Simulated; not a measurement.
# CH2CuFO2: what the fields show

The calculation's input:

```
crystal:
  periodic: [false, false, false]
  atoms:
    - symbol: C
      position_ang: [-0.695473, 1.644622, 0.650407]
    - symbol: Cu
      position_ang: [0.539607, 0.357379, 0.526741]
    - symbol: F
      position_ang: [1.928178, -0.745928, 1.039131]
    - symbol: O
      position_ang: [0.918504, -0.974754, -1.209875]
    - symbol: O
      position_ang: [-1.479859, 2.460261, 0.721529]
    - symbol: H
      position_ang: [1.443444, -0.647155, -1.950918]
    - symbol: H
      position_ang: [1.575179, -1.251486, -0.514406]
basis:
  gaussian:
    orbitals: def2-TZVPD
hamiltonian:
  xc: {name: PBE0}
output: {forces: true, orbitals: {seedname: orbitals}}
```

Launched as:

```sh
dft run input.yaml --threads 1 --pin off --max-ram 2610MiB --events-out events.jsonl --progress --plain --runs-dir runs
```

Geometry: PBE0-D3(BJ)/pcseg-1.

The calculation used an electronic-structure code, isolated molecule in a Gaussian basis; Kohn-Sham density functional theory, functional PBE0.

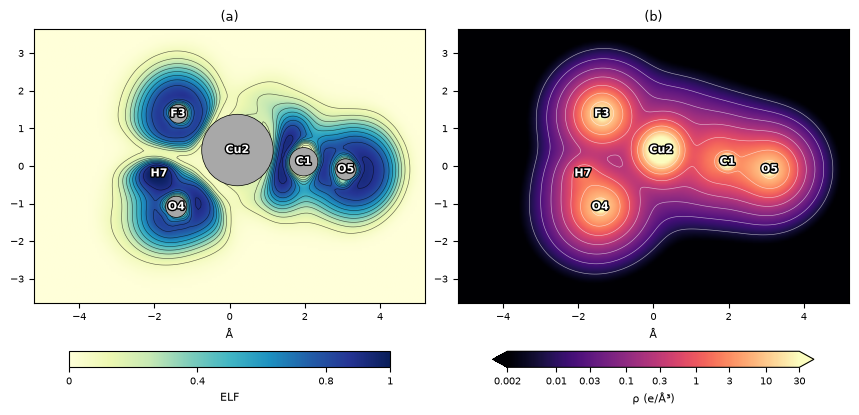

Figure 1. (a) electron localisation function; (b) electron density on the plane of atoms C1, Cu2 and F3. Grey discs cover the atomic cores in the ELF map.

### What do the fields say about this system?

The plane passes through C, Cu, F, O and H nuclei.
C–O (1.13 Å): the density is about 4.2 e/Å³ at the midpoint; the ELF peaks at about 0.85 between the atoms; a short, multiple covalent bond.
C–Cu (1.79 Å): the density is about 0.97 e/Å³ at the midpoint; the ELF peaks at about 0.90 in the valence shell of C, 0.6 Å from its nucleus, and is about 0.25 at the midpoint.
Cu–F (1.85 Å): ρ at the midpoint is about 0.69 e/Å³; the ELF peaks at about 0.85 in the valence shell of F, 0.5 Å from its nucleus, and is about 0.15 at the midpoint.
Cu–O (2.22 Å): the density is about 0.31 e/Å³ at the midpoint; the ELF peaks at about 0.85 in the valence shell of O, 0.6 Å from its nucleus, and is about 0.10 at the midpoint.
The ELF also peaks beside O5, away from the bonds: lone-pair regions.

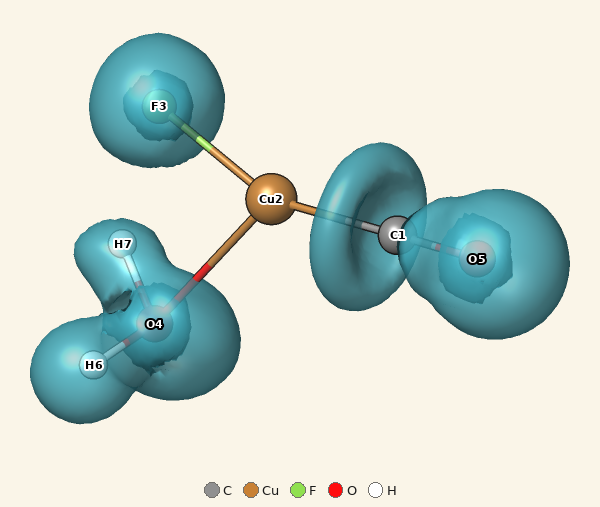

Figure 2. Isosurface of the ELF at 0.75 (cyan), seen at a tilt. Core shells and regions of very low density are left out.

### Describe the localisation domains.

The ELF exceeds this value in one lobe of the valence shell of C pointing towards Cu (polar bonds), one region on O in which the atom's valence shell and bonds are merged, one region wrapped around F (its valence shell) and one joined region spread over several atoms (H, O), in which their bonds and any lone pairs are merged.

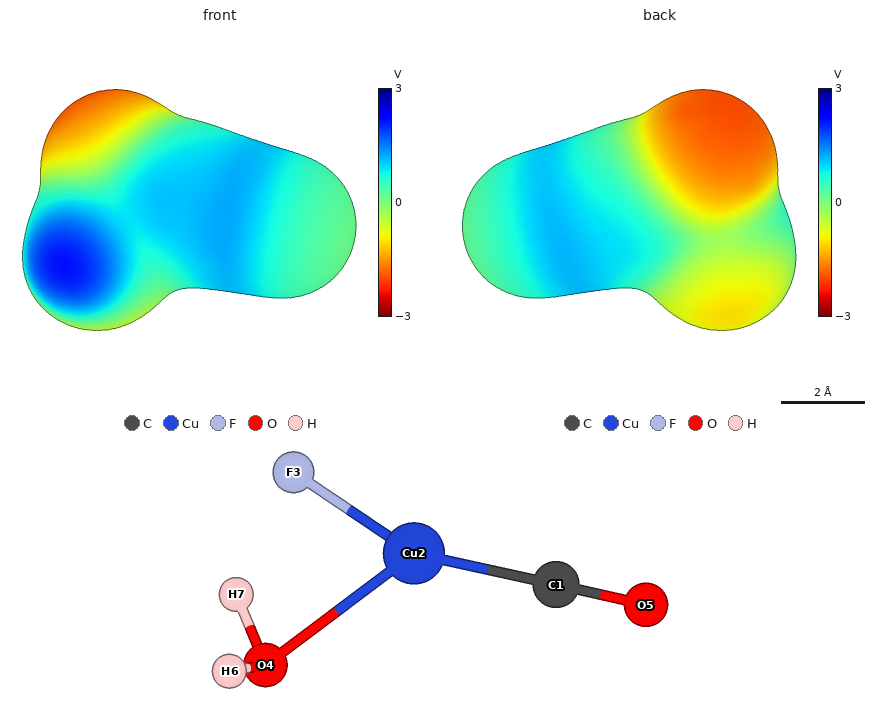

Figure 3. The electrostatic potential painted on the density surface at 0.001 e/bohr³, seen from the front and from behind; red is negative and blue positive. The bare structure is drawn below in the same view.

### Where is the surface potential most negative and most positive?

The most negative region (about −2.0 V) lies over F3, the most positive (about +2.1 V) over H6.

Run time: the run behind this (7 atoms in its input) needed 17 s of wall time on one thread of Arm Neoverse V1. The host was shared, and the program was a development build.
